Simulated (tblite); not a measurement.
**C$_{5}$H$_{9}$AlO$_{3}$: geometry relaxation**

C$_{5}$H$_{9}$AlO$_{3}$, computed with GFN2-xTB geometry optimisation, gas phase (tblite 0.8.0).

It belongs to a series of runs on one base structure; here: H on C replaced by OCH3.

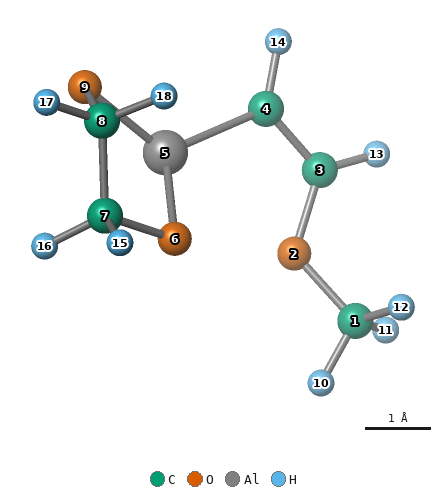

Fig. 1: The input geometry (ball-and-stick view, seen at a tilt; atoms are numbered from 1 in the order of the input). Sticks mark near contacts.

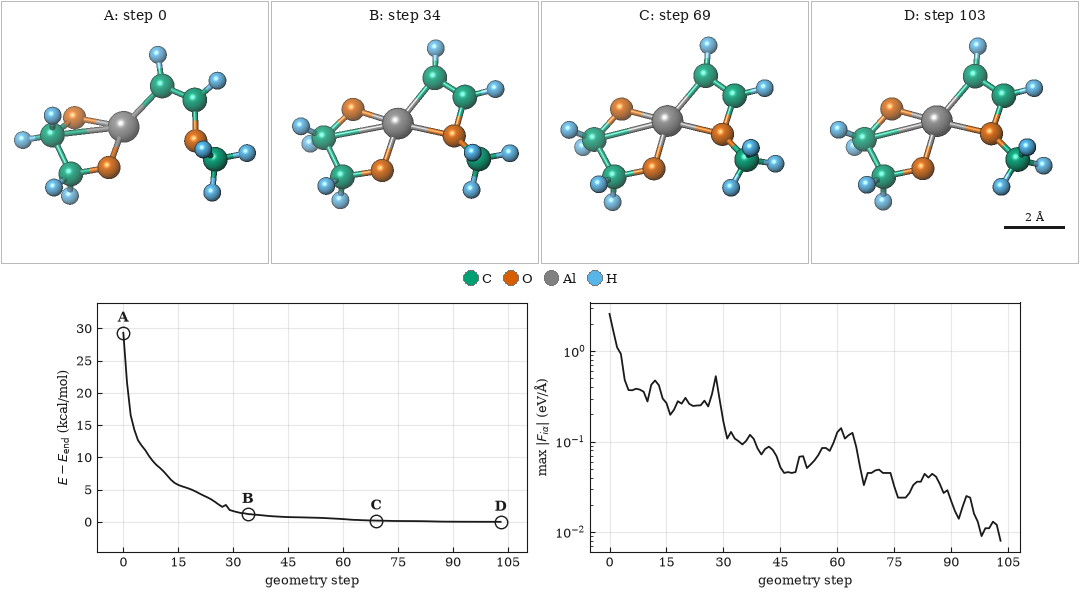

Fig. 2: Frames of the relaxation (ball-and-stick view, seen at a tilt) above the curves, on which the letters mark them (steps are counted from 0).

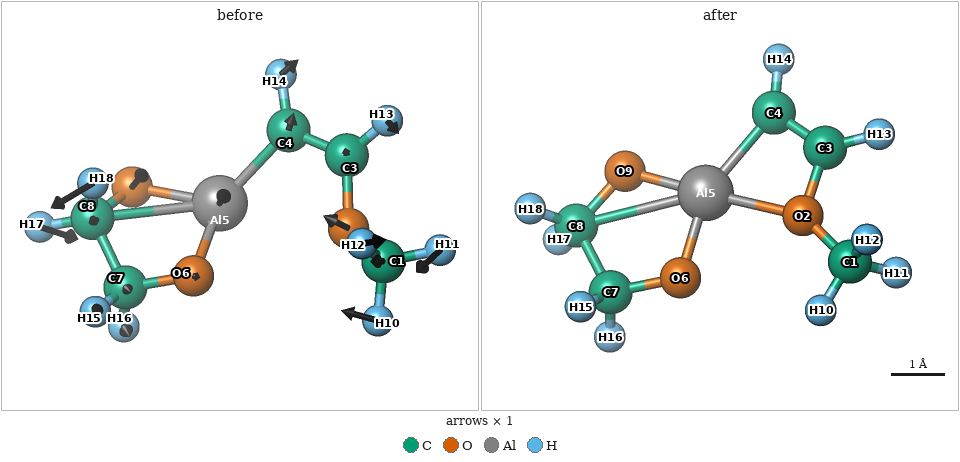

Fig. 3: Before (left) and after (right) the relaxation, at one scale (ball-and-stick view, seen at a tilt). The black arrows give the displacements, at true length. The atom that moves furthest after the best rigid fit is H17 (1.07 Å). By element the largest moves are H 1.07 Å, O 0.92 Å, Al 0.78 Å, C 0.35 Å. Distances before and after: O2–Al5 2.815 → 2.056 Å, Al5–C8 2.437 → 2.596 Å, Al5–O9 1.846 → 1.716 Å, Al5–O6 1.843 → 1.728 Å. New bonds form: O2–Al5 (2.81 → 2.06 Å). Among the angles that change: C4–Al5–O6 121.9° → 154.3°, Al5–C8–H18 91.3° → 123.7°, Al5–C8–H17 150.3° → 124.1°. Over 103 geometry steps the energy falls by 29.3 kcal/mol. Largest force component: 2.6 eV/Å at the start, 0.008 eV/Å at the end. (Atoms are counted from 1 in the order of the input.)

These pictures come from the run below.

### The input
```
{"job": {"kind": "relax", "xc": "GFN2-xTB", "basis": "xTB"}, "charge": 0, "multiplicity": 1}
C      2.959100    -0.721800     0.606600
O      1.996000    -0.316300    -0.370000
C      1.998200     0.966300    -0.903200
C      0.775200     1.423100    -1.271400
Al    -0.717400     0.171800    -0.938300
O     -0.872400    -0.760000     0.644100
C     -2.266300    -0.898200     0.655500
C     -2.881600     0.363800     0.165700
O     -2.510500     0.526800    -1.194100
H      2.770200    -1.793600     0.909600
H      3.930600    -0.725200     0.087600
H      2.939600    -0.082400     1.508600
H      2.877400     1.560800    -1.021300
H      0.641200     2.402700    -1.701600
H     -2.533500    -1.023300     1.730300
H     -2.618900    -1.812200     0.161800
H     -3.970300     0.250600     0.149900
H     -2.525400     1.224000     0.768700
```

The first line tells a small driver script what to run in tblite; the rest is the geometry in Å.

Run as:
```bash
OMP_NUM_THREADS=1 python <driver script> task.json out
```

### The program's output
```
step      E/eV     max force
  0    -777.26944    2.726
  1    -777.60327    1.696
  2    -777.82329    1.163
  3    -777.92151    1.163
  4    -777.99212    0.599
  5    -778.02847    0.465
  6    -778.05935    0.557
  7    -778.09800    0.597
  8    -778.13090    0.418
  9    -778.15765    0.405
 10    -778.17867    0.353
 11    -778.20216    0.547
 12    -778.22994    0.546
 13    -778.25809    0.470
 14    -778.27937    0.330
 15    -778.29271    0.297
 16    -778.30193    0.210
 17    -778.30983    0.231
 18    -778.31821    0.283
 19    -778.32825    0.280
 20    -778.34026    0.330
 21    -778.35329    0.268
 22    -778.36554    0.276
 23    -778.37685    0.277
 24    -778.38998    0.326
 25    -778.40636    0.329
 26    -778.42412    0.333
 27    -778.44029    0.372
 28    -778.42734    0.814
 29    -778.46099    0.402
 30    -778.46884    0.172
 31    -778.47530    0.114
 32    -778.48127    0.134
 33    -778.48354    0.116
 34    -778.48828    0.120
 35    -778.49076    0.112
 36    -778.49281    0.124
 37    -778.49495    0.142
 38    -778.49732    0.115
 39    -778.49986    0.109
 40    -778.50221    0.085
 41    -778.50390    0.098
 42    -778.50522    0.102
 43    -778.50671    0.086
 44    -778.50801    0.071
 45    -778.50897    0.062
 46    -778.50959    0.058
 47    -778.51007    0.050
 48    -778.51055    0.050
 49    -778.51116    0.060
 50    -778.51184    0.071
 51    -778.51249    0.072
 52    -778.51307    0.056
 53    -778.51368    0.059
 54    -778.51445    0.067
 55    -778.51559    0.089
 56    -778.51700    0.093
 57    -778.51830    0.092
 58    -778.51963    0.086
 59    -778.52096    0.098
 60    -778.52241    0.130
 61    -778.52426    0.153
 62    -778.52622    0.124
 63    -778.52779    0.140
 64    -778.52833    0.130
 65    -778.52975    0.093
 66    -778.53044    0.058
 67    -778.53146    0.043
 68    -778.53201    0.051
 69    -778.53262    0.047
 70    -778.53306    0.054
 71    -778.53344    0.050
 72    -778.53403    0.058
 73    -778.53462    0.055
 74    -778.53516    0.047
 75    -778.53532    0.038
 76    -778.53554    0.025
 77    -778.53571    0.025
 78    -778.53585    0.025
 79    -778.53600    0.034
 80    -778.53621    0.049
 81    -778.53649    0.052
 82    -778.53684    0.050
 83    -778.53729    0.060
 84    -778.53782    0.055
 85    -778.53838    0.052
 86    -778.53895    0.048
 87    -778.53943    0.040
 88    -778.53972    0.036
 89    -778.53983    0.032
 90    -778.53999    0.025
 91    -778.54012    0.019
 92    -778.54027    0.017
 93    -778.54037    0.023
 94    -778.54045    0.031
 95    -778.54051    0.032
 96    -778.54060    0.023
 97    -778.54067    0.017
 98    -778.54072    0.013
 99    -778.54076    0.011
100    -778.54081    0.013
101    -778.54087    0.014
102    -778.54090    0.012
103    -778.54093    0.009
```

### Trajectory as extended XYZ (Å, eV, eV/Å), 6 of the 104 frames kept, from step=0 to step=103
```
18
Properties=species:S:1:pos:R:3:forces:R:3 step=0 energy=-777.26944
C     2.9591   -0.7218    0.6066    0.0820  -0.4390  -0.5150
O     1.9960   -0.3163   -0.3700   -0.0930   0.4040  -0.0380
C     1.9982    0.9663   -0.9032   -2.2900  -0.6070   0.3190
C     0.7752    1.4231   -1.2714    0.8310  -0.5120   0.0960
Al   -0.7174    0.1718   -0.9383   -0.6920   0.0500   1.5900
O    -0.8724   -0.7600    0.6441    0.2540   0.4260  -2.3790
C    -2.2663   -0.8982    0.6555    0.3020  -0.7810   2.5940
C    -2.8816    0.3638    0.1657   -1.0010   0.3790  -1.2410
O    -2.5105    0.5268   -1.1941    2.2410  -0.1770   0.2640
H     2.7702   -1.7936    0.9096   -0.2410   1.1980  -0.4200
H     3.9306   -0.7252    0.0876    0.1170   0.2130   0.5100
H     2.9396   -0.0824    1.5086    0.0800  -0.2240  -0.4950
H     2.8774    1.5608   -1.0213    0.7210  -0.1180   0.2470
H     0.6412    2.4027   -1.7016    0.2550   0.0000  -0.1740
H    -2.5335   -1.0233    1.7303   -0.0870  -0.0130  -0.1710
H    -2.6189   -1.8122    0.1618    0.0460   0.3030  -0.3600
H    -3.9703    0.2506    0.1499   -0.1330   0.3630   0.3220
H    -2.5254    1.2240    0.7687   -0.3920  -0.4660  -0.1480
18
Properties=species:S:1:pos:R:3:forces:R:3 step=21 energy=-778.35329
C     2.8378   -0.6925    0.5190   -0.1790   0.0380  -0.0600
O     1.7668   -0.2686   -0.3020   -0.0590   0.2180  -0.1450
C     1.9444    0.9678   -0.9026    0.0580   0.0170  -0.0500
C     0.8389    1.5335   -1.3567    0.0580   0.0840   0.0960
Al   -0.4583    0.2291   -0.6353    0.1410   0.1100   0.0250
O    -0.8646   -0.9667    0.5336   -0.0700   0.0900   0.0750
C    -2.2513   -0.9541    0.7605   -0.0550   0.0550   0.1540
C    -2.8796    0.3149    0.1164   -0.0530   0.0260  -0.0330
O    -2.0707    0.7394   -0.9296   -0.1720   0.0100  -0.0010
H     2.6513   -1.7234    0.8169   -0.0210   0.0480  -0.1170
H     3.7738   -0.6127   -0.0484   -0.0190  -0.1280   0.1730
H     2.8833   -0.0676    1.4154    0.1330  -0.0170   0.0380
H     2.9711    1.3259   -0.9593   -0.0390  -0.0890  -0.0190
H     0.8430    2.4914   -1.8611   -0.0330  -0.2620   0.0370
H    -2.4633   -0.9160    1.8376    0.1390  -0.2010  -0.0610
H    -2.7067   -1.8528    0.3258    0.0980   0.0590   0.0530
H    -3.9041    0.1008   -0.2181    0.1270   0.0240  -0.1120
H    -2.9207    1.1085    0.8763   -0.0520  -0.0840  -0.0530
18
Properties=species:S:1:pos:R:3:forces:R:3 step=41 energy=-778.50390
C     2.6710   -0.7288    0.5205   -0.0090  -0.0170  -0.0300
O     1.6580   -0.0621   -0.1994    0.0070  -0.0060   0.0230
C     1.9851    1.0299   -1.0020    0.0090   0.0160   0.0630
C     0.9062    1.6952   -1.3675    0.0080  -0.0190  -0.0170
Al   -0.3400    0.5004   -0.3678    0.0070  -0.0450  -0.0290
O    -0.7605   -0.8351    0.6475    0.0050   0.0120  -0.0060
C    -2.1417   -0.9414    0.8286    0.0020   0.0340  -0.0230
C    -2.8757    0.2383    0.0985   -0.0240   0.0400   0.0070
O    -1.9597    1.0147   -0.5846   -0.0250  -0.0180  -0.0330
H     2.2944   -1.7281    0.7354    0.0040   0.0520   0.0830
H     3.5796   -0.8078   -0.0839   -0.0110  -0.0090   0.0060
H     2.8984   -0.2051    1.4563   -0.0020  -0.0570  -0.0700
H     3.0404    1.1617   -1.2173   -0.0260  -0.0030  -0.0030
H     0.9182    2.5367   -2.0349   -0.0030   0.0230   0.0100
H    -2.3811   -0.9070    1.8970    0.0730  -0.0220   0.0110
H    -2.4938   -1.8959    0.4217    0.0560   0.0010   0.0010
H    -3.6171   -0.1670   -0.5987   -0.0070   0.0120  -0.0190
H    -3.3906    0.8585    0.8392   -0.0650   0.0070   0.0260
18
Properties=species:S:1:pos:R:3:forces:R:3 step=62 energy=-778.52622
C     2.6435   -0.7433    0.5065    0.0190  -0.0380   0.0350
O     1.6473   -0.0381   -0.1953    0.0370   0.0070   0.0210
C     1.9953    1.0713   -0.9599   -0.0210  -0.0360  -0.0340
C     0.9229    1.7296   -1.3589   -0.0130  -0.0120  -0.0170
Al   -0.3532    0.5111   -0.4222   -0.0090   0.0410   0.0020
O    -0.7384   -0.8280    0.5958   -0.0320  -0.0240   0.0210
C    -2.1105   -0.9425    0.8232   -0.0430   0.0030   0.0020
C    -2.8850    0.2100    0.0880    0.0170   0.0130   0.0000
O    -1.9921    0.9959   -0.6178    0.0460  -0.0050  -0.0230
H     2.1563   -1.6322    0.9015    0.0220  -0.0230   0.0040
H     3.4661   -1.0352   -0.1594   -0.1080   0.0370   0.0490
H     3.0372   -0.1530    1.3427    0.0080   0.0020  -0.0910
H     3.0554    1.2101   -1.1410   -0.0110   0.0280   0.0130
H     0.9547    2.5887   -2.0040   -0.0130   0.0100   0.0260
H    -2.3047   -0.8823    1.9003    0.0130  -0.0230  -0.0230
H    -2.4660   -1.9100    0.4529    0.0480  -0.0210   0.0120
H    -3.6298   -0.2180   -0.5952    0.0570   0.0120   0.0130
H    -3.4075    0.8227    0.8311   -0.0170   0.0270  -0.0110
18
Properties=species:S:1:pos:R:3:forces:R:3 step=82 energy=-778.53684
C     2.6064   -0.7581    0.4948    0.0220  -0.0140   0.0210
O     1.6252    0.0119   -0.1537    0.0030  -0.0020   0.0240
C     1.9924    1.0995   -0.9477   -0.0020   0.0170   0.0090
C     0.9212    1.7560   -1.3502   -0.0080  -0.0160  -0.0280
Al   -0.3314    0.5316   -0.3854    0.0130  -0.0080   0.0310
O    -0.7161   -0.8195    0.6243   -0.0310   0.0360  -0.0150
C    -2.0894   -0.9432    0.8326   -0.0180   0.0080  -0.0130
C    -2.8626    0.1905    0.0672    0.0050  -0.0060  -0.0050
O    -1.9652    1.0098   -0.5912    0.0060   0.0160  -0.0010
H     2.0716   -1.5427    1.0271    0.0130   0.0180  -0.0110
H     3.2912   -1.2066   -0.2311    0.0170  -0.0100  -0.0050
H     3.1716   -0.1522    1.2103    0.0130  -0.0100  -0.0130
H     3.0555    1.2351   -1.1121   -0.0280  -0.0030  -0.0040
H     0.9418    2.6151   -1.9942    0.0200   0.0170   0.0020
H    -2.3016   -0.8686    1.9042    0.0080  -0.0180   0.0130
H    -2.4220   -1.9223    0.4721   -0.0090  -0.0100   0.0100
H    -3.5474   -0.2592   -0.6589   -0.0330  -0.0270  -0.0220
H    -3.4502    0.7798    0.7802    0.0090   0.0130   0.0060
18
Properties=species:S:1:pos:R:3:forces:R:3 step=103 energy=-778.54093
C     2.6419   -0.7597    0.4852    0.0010  -0.0020   0.0030
O     1.6377    0.0455   -0.0824    0.0030   0.0020   0.0010
C     1.9896    1.1078   -0.9154   -0.0030   0.0010  -0.0060
C     0.9149    1.7413   -1.3440   -0.0020   0.0030  -0.0040
Al   -0.3388    0.5388   -0.3581    0.0000   0.0010   0.0000
O    -0.7358   -0.8010    0.6577   -0.0030  -0.0020  -0.0080
C    -2.1131   -0.9411    0.8304   -0.0020   0.0030  -0.0010
C    -2.8783    0.1885    0.0508   -0.0030   0.0030  -0.0010
O    -1.9728    1.0018   -0.6050   -0.0030  -0.0040   0.0040
H     2.1275   -1.5042    1.0884    0.0030  -0.0070   0.0050
H     3.2293   -1.2594   -0.2918    0.0000   0.0030   0.0020
H     3.3055   -0.1659    1.1221    0.0020  -0.0050   0.0000
H     3.0501    1.2527   -1.0844    0.0000  -0.0010   0.0060
H     0.9398    2.5931   -1.9978   -0.0050   0.0040  -0.0070
H    -2.3508   -0.8787    1.8978   -0.0030   0.0000  -0.0010
H    -2.4263   -1.9217    0.4560    0.0040   0.0010   0.0060
H    -3.5608   -0.2671   -0.6761    0.0060   0.0060  -0.0020
H    -3.4685    0.7865    0.7549    0.0040  -0.0050   0.0030
```

### Summary

| quantity | value |
| --- | --- |
| outcome | converged |
| total energy | −778.5409 eV |
| hardware | 1 CPU thread, shared host |
| wall time | 0.91 s |
| peak memory | 0.18 GiB |

Hardware: one thread of Arm Neoverse V1. The machine was shared with other jobs.
